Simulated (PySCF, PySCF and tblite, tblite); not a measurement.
# C7H11NO: conformers and averaged spectra

Which conformers does C7H11NO (`[C-]#[N+][C@@H]1CC[C@H](OC)C1`) populate, and what do their averaged NMR parameters look like?

Computed with tblite 0.8.0 (tight binding) and PySCF 2.14.0 (DFT, with response routines of our own); each step states its level. Atoms count from 0 throughout.

## (1) The starting structure

20 atoms, charge 0, multiplicity 1; geometry from: MMFF94s geometry.

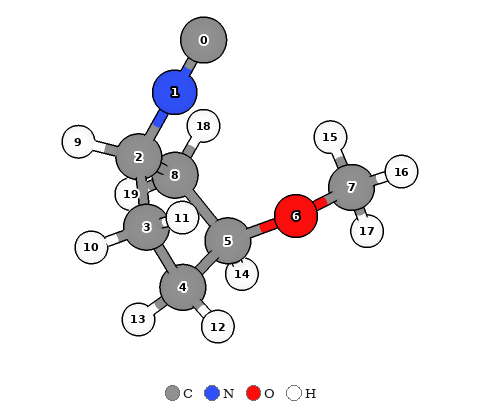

The starting geometry (carbon grey, nitrogen blue, oxygen red, hydrogen white), atoms numbered.

## (2) GFN2-xTB relaxation, conformer 1

The job: settings as JSON, then the geometry in Å.

```
{"job": {"xc": "GFN2-xTB", "basis": "xTB", "kind": "relax"}, "charge": 0, "multiplicity": 1}
C     -1.822500     2.668400     0.245600
N     -1.685200     1.561400    -0.094200
C     -1.518000     0.193700    -0.517900
C     -1.516600    -0.757100     0.663200
C     -0.215100    -1.555900     0.559600
C      0.723600    -0.611700    -0.189600
O      1.193800     0.366700     0.739600
C      2.308900     1.118700     0.272000
C     -0.183900    -0.001100    -1.240000
H     -2.362400    -0.031400    -1.194600
H     -2.382700    -1.439200     0.652100
H     -1.548100    -0.226300     1.626400
H      0.156200    -1.845100     1.547900
H     -0.381000    -2.461200    -0.043500
H      1.569800    -1.147700    -0.620400
H      2.033500     1.694100    -0.607900
H      2.607100     1.813500     1.057500
H      3.144300     0.446600     0.046800
H      0.192200     0.938100    -1.658800
H     -0.319200    -0.713800    -2.053700
```

The run is started by

```console
$ OMP_NUM_THREADS=1 python ens_run.py task.json out
```

One launch serves the whole session.

Standard output:

```text
step      E/eV     max force
  0    -748.73948    1.509
  1    -748.79985    0.624
  2    -748.80707    1.067
  3    -748.81332    0.616
  4    -748.81983    0.258
  5    -748.82575    0.124
  6    -748.82779    0.131
  7    -748.82929    0.081
  8    -748.83027    0.058
  9    -748.83110    0.059
 10    -748.83169    0.059
 11    -748.83215    0.047
 12    -748.83263    0.052
 13    -748.83320    0.074
 14    -748.83379    0.067
 15    -748.83425    0.037
 16    -748.83425    0.037
 17    -748.83442    0.048
 18    -748.83456    0.192
 19    -748.83482    0.046
 20    -748.83489    0.027
 21    -748.83502    0.024
 22    -748.83509    0.029
 23    -748.83516    0.023
 24    -748.83523    0.016
 25    -748.83532    0.021
 26    -748.83540    0.027
 27    -748.83549    0.025
 28    -748.83557    0.023
 29    -748.83564    0.023
 30    -748.83572    0.023
 31    -748.83580    0.023
 32    -748.83588    0.019
 33    -748.83596    0.018
 34    -748.83602    0.015
 35    -748.83606    0.013
 36    -748.83611    0.016
 37    -748.83617    0.022
 38    -748.83626    0.030
 39    -748.83637    0.027
 40    -748.83651    0.031
 41    -748.83666    0.032
 42    -748.83683    0.033
 43    -748.83705    0.042
 44    -748.83730    0.039
 45    -748.83755    0.039
 46    -748.83780    0.037
 47    -748.83809    0.048
 48    -748.83841    0.051
 49    -748.83871    0.038
 50    -748.83892    0.039
 51    -748.83909    0.035
 52    -748.83924    0.035
 53    -748.83934    0.038
 54    -748.83949    0.035
 55    -748.83959    0.027
 56    -748.83970    0.022
 57    -748.83979    0.024
 58    -748.83989    0.018
 59    -748.83994    0.015
 60    -748.83999    0.014
 61    -748.84003    0.017
 62    -748.84010    0.019
 63    -748.84017    0.017
 64    -748.84023    0.020
 65    -748.84028    0.021
 66    -748.84035    0.019
 67    -748.84042    0.020
 68    -748.84049    0.017
 69    -748.84052    0.012
 70    -748.84055    0.013
 71    -748.84058    0.014
 72    -748.84061    0.013
 73    -748.84065    0.013
 74    -748.84069    0.014
 75    -748.84074    0.017
 76    -748.84078    0.018
 77    -748.84082    0.015
 78    -748.84086    0.013
 79    -748.84089    0.015
 80    -748.84093    0.019
 81    -748.84097    0.023
 82    -748.84101    0.052
 83    -748.84105    0.036
 84    -748.84108    0.016
 85    -748.84112    0.011
 86    -748.84114    0.012
 87    -748.84117    0.014
 88    -748.84121    0.014
 89    -748.84124    0.016
 90    -748.84127    0.015
 91    -748.84131    0.014
 92    -748.84135    0.015
 93    -748.84141    0.018
 94    -748.84150    0.021
 95    -748.84161    0.024
 96    -748.84177    0.033
 97    -748.84203    0.042
 98    -748.84238    0.061
 99    -748.84283    0.098
100    -748.84326    0.049
101    -748.84329    0.187
102    -748.84386    0.032
103    -748.84418    0.050
104    -748.84475    0.082
105    -748.84500    0.050
106    -748.84525    0.041
107    -748.84548    0.039
108    -748.84577    0.056
109    -748.84601    0.065
110    -748.84624    0.057
111    -748.84641    0.028
112    -748.84659    0.044
113    -748.84670    0.027
114    -748.84683    0.049
115    -748.84695    0.023
116    -748.84708    0.026
117    -748.84722    0.046
118    -748.84740    0.052
119    -748.84760    0.039
120    -748.84781    0.032
121    -748.84801    0.036
122    -748.84825    0.052
123    -748.84850    0.042
124    -748.84878    0.055
125    -748.84911    0.058
126    -748.84965    0.065
127    -748.85005    0.094
128    -748.85061    0.090
129    -748.85098    0.072
130    -748.85124    0.037
131    -748.85145    0.046
132    -748.85169    0.096
133    -748.85202    0.048
134    -748.85251    0.054
135    -748.85329    0.073
136    -748.85392    0.084
137    -748.85477    0.116
138    -748.85569    0.075
139    -748.85618    0.247
140    -748.85779    0.077
141    -748.85931    0.080
142    -748.86131    0.124
143    -748.86278    0.091
144    -748.86424    0.086
145    -748.86385    0.257
146    -748.86562    0.244
147    -748.86716    0.084
148    -748.86795    0.138
149    -748.86856    0.126
150    -748.86964    0.105
151    -748.87053    0.049
152    -748.87090    0.197
153    -748.87163    0.096
154    -748.87210    0.044
155    -748.87260    0.056
156    -748.87292    0.050
157    -748.87338    0.063
158    -748.87380    0.057
159    -748.87415    0.050
160    -748.87447    0.038
161    -748.87473    0.042
162    -748.87470    0.083
163    -748.87507    0.055
164    -748.87529    0.030
165    -748.87546    0.023
166    -748.87568    0.023
167    -748.87574    0.030
168    -748.87583    0.022
169    -748.87590    0.019
170    -748.87598    0.014
171    -748.87602    0.011
172    -748.87604    0.010
173    -748.87605    0.009
174    -748.87606    0.007
175    -748.87606    0.007
176    -748.87607    0.005
177    -748.87607    0.003
```

It took 2.1 s on 1 thread of Arm Neoverse N1, shared host.

Relaxing gained 0.137 eV and moved the atoms by 0.82 Å on average (rms).

**GFN2-xTB relaxation, conformer 2**

The job: settings as JSON, then the geometry in Å.

```
{"job": {"xc": "GFN2-xTB", "basis": "xTB", "kind": "relax"}, "charge": 0, "multiplicity": 1}
C     -2.575400     2.586400     0.162300
N     -2.244400     1.500900    -0.093000
C     -1.835400     0.144700    -0.384500
C     -1.463900    -0.584000     0.882200
C      0.004000    -0.248800     1.077700
C      0.554600    -0.341000    -0.350500
O      1.704900     0.478900    -0.555500
C      2.870100    -0.001600     0.118400
C     -0.576300     0.138600    -1.252400
H     -2.687100    -0.341800    -0.891700
H     -1.578000    -1.674500     0.743700
H     -2.066500    -0.300200     1.759000
H      0.125500     0.765500     1.485700
H      0.510600    -0.939900     1.751500
H      0.794000    -1.373400    -0.599000
H      2.728900     0.026700     1.211500
H      3.098900    -1.022100    -0.205400
H      3.702200     0.637200    -0.148900
H     -0.375300     1.124500    -1.693600
H     -0.696500    -0.565200    -2.075600
```

Standard output:

```text
step      E/eV     max force
  0    -748.75849    1.617
  1    -748.82659    1.369
  2    -748.81699    2.474
  3    -748.84466    0.195
  4    -748.84871    0.171
  5    -748.85700    0.158
  6    -748.85842    0.112
  7    -748.86064    0.107
  8    -748.86220    0.127
  9    -748.86415    0.094
 10    -748.86535    0.074
 11    -748.86622    0.079
 12    -748.86704    0.075
 13    -748.86802    0.072
 14    -748.86889    0.071
 15    -748.86949    0.048
 16    -748.86992    0.040
 17    -748.86992    0.040
 18    -748.87011    0.068
 19    -748.87043    0.111
 20    -748.87067    0.037
 21    -748.87082    0.053
 22    -748.87105    0.052
 23    -748.87123    0.035
 24    -748.87144    0.034
 25    -748.87158    0.029
 26    -748.87168    0.027
 27    -748.87176    0.023
 28    -748.87185    0.021
 29    -748.87193    0.023
 30    -748.87200    0.023
 31    -748.87206    0.020
 32    -748.87213    0.024
 33    -748.87220    0.030
 34    -748.87227    0.022
 35    -748.87231    0.013
 36    -748.87235    0.016
 37    -748.87238    0.020
 38    -748.87240    0.016
 39    -748.87241    0.009
 40    -748.87243    0.009
 41    -748.87244    0.013
 42    -748.87246    0.012
 43    -748.87246    0.005
 44    -748.87247    0.006
 45    -748.87248    0.008
 46    -748.87249    0.011
 47    -748.87249    0.008
 48    -748.87250    0.008
 49    -748.87251    0.008
 50    -748.87253    0.013
 51    -748.87254    0.012
 52    -748.87256    0.007
 53    -748.87256    0.005
 54    -748.87257    0.006
 55    -748.87257    0.004
 56    -748.87257    0.003
```

It took 0.61 s on 1 thread of Arm Neoverse N1, shared host.

The energy fell by 0.114 eV, and the atoms moved 0.05 Å (root mean square).

## (3) GFN2-xTB relaxation, conformer 3

The job: settings as JSON, then the geometry in Å.

```
{"job": {"xc": "GFN2-xTB", "basis": "xTB", "kind": "relax"}, "charge": 0, "multiplicity": 1}
C     -2.297600     2.215900     1.345900
N     -2.047400     1.292900     0.674400
C     -1.756000     0.137700    -0.129400
C     -1.058400    -0.941700     0.669700
C      0.158700    -1.347600    -0.143300
C      0.529300    -0.062700    -0.885300
O      1.151400     0.879300    -0.008200
C      2.551100     0.659900     0.166900
C     -0.821700     0.491500    -1.290700
H     -2.724700    -0.227800    -0.521200
H     -1.714400    -1.811400     0.853400
H     -0.742700    -0.578000     1.660200
H      0.949900    -1.737500     0.498000
H     -0.117000    -2.123100    -0.874800
H      1.164000    -0.231100    -1.757000
H      2.735700    -0.324900     0.616100
H      3.064400     0.748500    -0.793500
H      2.932200     1.415500     0.839300
H     -0.797300     1.573400    -1.488700
H     -1.164500    -0.018200    -2.191600
```

Standard output:

```text
step      E/eV     max force
  0    -748.72511    1.519
  1    -748.79035    0.711
  2    -748.79298    1.176
  3    -748.80276    0.331
  4    -748.80743    0.276
  5    -748.81487    0.218
  6    -748.81674    0.096
  7    -748.81802    0.090
  8    -748.81888    0.102
  9    -748.81966    0.068
 10    -748.82021    0.047
 11    -748.82067    0.072
 12    -748.82119    0.091
 13    -748.82186    0.079
 14    -748.82257    0.068
 15    -748.82308    0.049
 16    -748.82341    0.042
 17    -748.82372    0.045
 18    -748.82404    0.050
 19    -748.82429    0.040
 20    -748.82429    0.040
 21    -748.82438    0.030
 22    -748.82450    0.018
 23    -748.82455    0.021
 24    -748.82465    0.040
 25    -748.82468    0.101
 26    -748.82476    0.022
 27    -748.82483    0.044
 28    -748.82493    0.068
 29    -748.82502    0.056
 30    -748.82512    0.022
 31    -748.82521    0.027
 32    -748.82534    0.063
 33    -748.82549    0.074
 34    -748.82567    0.053
 35    -748.82585    0.037
 36    -748.82606    0.043
 37    -748.82630    0.074
 38    -748.82653    0.072
 39    -748.82673    0.045
 40    -748.82696    0.049
 41    -748.82727    0.069
 42    -748.82766    0.083
 43    -748.82804    0.060
 44    -748.82833    0.044
 45    -748.82857    0.046
 46    -748.82885    0.071
 47    -748.82924    0.082
 48    -748.82971    0.060
 49    -748.83015    0.043
 50    -748.83046    0.037
 51    -748.83069    0.049
 52    -748.83089    0.041
 53    -748.83110    0.034
 54    -748.83129    0.065
 55    -748.83157    0.048
 56    -748.83202    0.050
 57    -748.83252    0.058
 58    -748.83307    0.073
 59    -748.83366    0.093
 60    -748.83429    0.093
 61    -748.83488    0.068
 62    -748.83536    0.084
 63    -748.83602    0.081
 64    -748.83686    0.065
 65    -748.83745    0.056
 66    -748.83797    0.067
 67    -748.83850    0.066
 68    -748.83904    0.086
 69    -748.83949    0.059
 70    -748.83982    0.093
 71    -748.84019    0.047
 72    -748.84066    0.091
 73    -748.84105    0.048
 74    -748.84154    0.058
 75    -748.84204    0.067
 76    -748.84248    0.048
 77    -748.84289    0.057
 78    -748.84321    0.047
 79    -748.84344    0.044
 80    -748.84366    0.044
 81    -748.84393    0.065
 82    -748.84416    0.057
 83    -748.84439    0.037
 84    -748.84457    0.036
 85    -748.84473    0.030
 86    -748.84489    0.040
 87    -748.84505    0.028
 88    -748.84522    0.032
 89    -748.84538    0.040
 90    -748.84553    0.034
 91    -748.84569    0.054
 92    -748.84586    0.036
 93    -748.84603    0.029
 94    -748.84622    0.033
 95    -748.84645    0.063
 96    -748.84672    0.072
 97    -748.84701    0.080
 98    -748.84733    0.053
 99    -748.84771    0.042
100    -748.84825    0.052
101    -748.84893    0.065
102    -748.84973    0.080
103    -748.85056    0.055
104    -748.85129    0.126
105    -748.85179    0.091
106    -748.85253    0.072
107    -748.85319    0.046
108    -748.85379    0.049
109    -748.85461    0.063
110    -748.85598    0.090
111    -748.85690    0.077
112    -748.85791    0.097
113    -748.85825    0.151
114    -748.85895    0.040
115    -748.85949    0.068
116    -748.85989    0.119
117    -748.86020    0.043
118    -748.86035    0.044
119    -748.86044    0.024
120    -748.86053    0.024
121    -748.86061    0.024
122    -748.86069    0.025
123    -748.86077    0.024
124    -748.86089    0.028
125    -748.86105    0.034
126    -748.86121    0.035
127    -748.86133    0.023
128    -748.86141    0.020
129    -748.86149    0.027
130    -748.86158    0.031
131    -748.86169    0.026
132    -748.86180    0.029
133    -748.86192    0.025
134    -748.86210    0.030
135    -748.86232    0.034
136    -748.86252    0.034
137    -748.86274    0.034
138    -748.86299    0.064
139    -748.86320    0.065
140    -748.86349    0.039
141    -748.86370    0.089
142    -748.86395    0.040
143    -748.86418    0.039
144    -748.86456    0.042
145    -748.86479    0.031
146    -748.86495    0.029
147    -748.86510    0.038
148    -748.86529    0.037
149    -748.86549    0.035
150    -748.86567    0.030
151    -748.86583    0.023
152    -748.86594    0.022
153    -748.86605    0.024
154    -748.86613    0.019
155    -748.86619    0.021
156    -748.86624    0.017
157    -748.86629    0.016
158    -748.86633    0.016
159    -748.86635    0.015
160    -748.86638    0.014
161    -748.86641    0.011
162    -748.86643    0.009
163    -748.86645    0.007
164    -748.86646    0.007
165    -748.86647    0.005
166    -748.86647    0.005
167    -748.86648    0.004
```

Run time: 2 s. Hardware: 1 thread of Arm Neoverse N1, shared host.

Relaxing gained 0.141 eV and moved the atoms by 0.71 Å on average (rms).

GFN2-xTB relaxation, conformer 4:

The job: settings as JSON, then the geometry in Å.

```
{"job": {"xc": "GFN2-xTB", "basis": "xTB", "kind": "relax"}, "charge": 0, "multiplicity": 1}
C     -3.367100    -0.882200    -1.392600
N     -2.541800    -0.757300    -0.591300
C     -1.513100    -0.636600     0.430500
C     -1.443500     0.819200     0.912700
C     -0.344800     1.425500     0.080800
C      0.688400     0.313300     0.004000
O      1.575400     0.549200    -1.085100
C      2.696900    -0.330000    -1.088700
C     -0.137600    -0.960600    -0.157800
H     -1.780800    -1.313100     1.253300
H     -1.144900     0.823500     1.974300
H     -2.390800     1.353600     0.831800
H     -0.715600     1.685700    -0.917900
H      0.068300     2.340600     0.513200
H      1.252700     0.294600     0.951500
H      3.326600    -0.065500    -1.926700
H      3.272700    -0.226200    -0.168400
H      2.366800    -1.377600    -1.218700
H     -0.202700    -1.262900    -1.203400
H      0.329700    -1.782500     0.394600
```

Standard output:

```text
step      E/eV     max force
  0    -748.75817    1.991
  1    -748.79250    3.033
  2    -748.83178    0.905
  3    -748.84501    0.265
  4    -748.84926    0.176
  5    -748.85589    0.151
  6    -748.85714    0.103
  7    -748.85835    0.070
  8    -748.85916    0.079
  9    -748.86021    0.080
 10    -748.86092    0.062
 11    -748.86146    0.052
 12    -748.86191    0.058
 13    -748.86241    0.058
 14    -748.86286    0.052
 15    -748.86320    0.044
 16    -748.86344    0.033
 17    -748.86344    0.033
 18    -748.86354    0.047
 19    -748.86369    0.103
 20    -748.86383    0.029
 21    -748.86391    0.035
 22    -748.86405    0.035
 23    -748.86414    0.024
 24    -748.86425    0.022
 25    -748.86434    0.030
 26    -748.86441    0.028
 27    -748.86448    0.022
 28    -748.86455    0.022
 29    -748.86461    0.023
 30    -748.86467    0.025
 31    -748.86474    0.019
 32    -748.86480    0.021
 33    -748.86486    0.019
 34    -748.86492    0.017
 35    -748.86496    0.017
 36    -748.86499    0.013
 37    -748.86501    0.013
 38    -748.86503    0.011
 39    -748.86505    0.014
 40    -748.86508    0.016
 41    -748.86510    0.011
 42    -748.86512    0.009
 43    -748.86513    0.009
 44    -748.86514    0.011
 45    -748.86516    0.011
 46    -748.86517    0.009
 47    -748.86519    0.012
 48    -748.86520    0.012
 49    -748.86522    0.012
 50    -748.86523    0.011
 51    -748.86524    0.005
 52    -748.86525    0.006
 53    -748.86525    0.005
 54    -748.86526    0.006
 55    -748.86526    0.005
 56    -748.86527    0.005
 57    -748.86527    0.004
```

It took 0.63 s on 1 thread of Arm Neoverse N1, shared host.

The energy fell by 0.107 eV, and the atoms moved 0.04 Å (root mean square).

## (4) GFN2-xTB relaxation, conformer 5

The job: settings as JSON, then the geometry in Å.

```
{"job": {"xc": "GFN2-xTB", "basis": "xTB", "kind": "relax"}, "charge": 0, "multiplicity": 1}
C     -1.790000     2.403600     0.826800
N     -1.659400     1.454400     0.156300
C     -1.481600     0.275600    -0.648900
C     -1.529100    -0.971900     0.203500
C     -0.105900    -1.085600     0.746600
C      0.733200    -0.710600    -0.482000
O      2.060400    -0.261600    -0.221100
C      2.209400     0.807400     0.712500
C     -0.098900     0.273500    -1.300800
H     -2.292600     0.274900    -1.398400
H     -1.764800    -1.855800    -0.408600
H     -2.265300    -0.927300     1.024000
H      0.032600    -0.394900     1.588100
H      0.135400    -2.089500     1.100400
H      0.852900    -1.607500    -1.086200
H      1.513700     1.626900     0.509900
H      2.062600     0.445200     1.733700
H      3.225000     1.175900     0.629800
H      0.335600     1.279100    -1.366600
H     -0.178300    -0.101400    -2.322100
```

Standard output:

```text
step      E/eV     max force
  0    -748.73727    1.443
  1    -748.79484    0.894
  2    -748.79564    1.627
  3    -748.81262    0.325
  4    -748.81916    0.311
  5    -748.82947    0.353
  6    -748.83266    0.172
  7    -748.83512    0.129
  8    -748.83675    0.194
  9    -748.83800    0.132
 10    -748.83875    0.067
 11    -748.83932    0.069
 12    -748.83983    0.105
 13    -748.84028    0.088
 14    -748.84064    0.040
 15    -748.84091    0.051
 16    -748.84113    0.052
 17    -748.84129    0.034
 18    -748.84129    0.034
 19    -748.84134    0.070
 20    -748.84145    0.023
 21    -748.84152    0.025
 22    -748.84169    0.030
 23    -748.84177    0.025
 24    -748.84191    0.025
 25    -748.84204    0.024
 26    -748.84218    0.026
 27    -748.84230    0.026
 28    -748.84241    0.022
 29    -748.84252    0.025
 30    -748.84265    0.029
 31    -748.84279    0.028
 32    -748.84293    0.029
 33    -748.84305    0.024
 34    -748.84317    0.023
 35    -748.84328    0.023
 36    -748.84340    0.028
 37    -748.84351    0.026
 38    -748.84361    0.021
 39    -748.84368    0.021
 40    -748.84375    0.019
 41    -748.84383    0.024
 42    -748.84393    0.021
 43    -748.84404    0.022
 44    -748.84413    0.022
 45    -748.84423    0.021
 46    -748.84432    0.024
 47    -748.84441    0.024
 48    -748.84449    0.023
 49    -748.84456    0.020
 50    -748.84462    0.018
 51    -748.84467    0.014
 52    -748.84472    0.014
 53    -748.84475    0.012
 54    -748.84479    0.016
 55    -748.84484    0.017
 56    -748.84488    0.015
 57    -748.84492    0.013
 58    -748.84496    0.013
 59    -748.84500    0.015
 60    -748.84506    0.018
 61    -748.84512    0.019
 62    -748.84519    0.022
 63    -748.84529    0.026
 64    -748.84541    0.029
 65    -748.84553    0.027
 66    -748.84564    0.024
 67    -748.84573    0.023
 68    -748.84584    0.026
 69    -748.84594    0.023
 70    -748.84602    0.021
 71    -748.84607    0.015
 72    -748.84611    0.020
 73    -748.84616    0.021
 74    -748.84625    0.018
 75    -748.84629    0.020
 76    -748.84633    0.016
 77    -748.84637    0.016
 78    -748.84642    0.014
 79    -748.84647    0.015
 80    -748.84651    0.016
 81    -748.84655    0.018
 82    -748.84660    0.047
 83    -748.84662    0.071
 84    -748.84668    0.018
 85    -748.84672    0.025
 86    -748.84675    0.018
 87    -748.84677    0.013
 88    -748.84679    0.012
 89    -748.84682    0.017
 90    -748.84685    0.015
 91    -748.84689    0.014
 92    -748.84694    0.016
 93    -748.84699    0.017
 94    -748.84705    0.016
 95    -748.84710    0.018
 96    -748.84716    0.021
 97    -748.84722    0.022
 98    -748.84728    0.019
 99    -748.84734    0.020
100    -748.84741    0.023
101    -748.84749    0.023
102    -748.84755    0.018
103    -748.84759    0.013
104    -748.84762    0.012
105    -748.84765    0.007
106    -748.84767    0.006
107    -748.84767    0.005
108    -748.84768    0.006
109    -748.84769    0.006
110    -748.84770    0.006
111    -748.84770    0.006
112    -748.84770    0.005
113    -748.84771    0.006
114    -748.84771    0.008
115    -748.84772    0.009
116    -748.84773    0.010
117    -748.84774    0.011
118    -748.84776    0.011
119    -748.84777    0.007
120    -748.84778    0.006
121    -748.84778    0.005
122    -748.84779    0.003
```

It took 1.4 s on 1 thread of Arm Neoverse N1, shared host.

Gain 0.111 eV; displacement 0.14 Å root mean square.

[end of part 1 of 4]
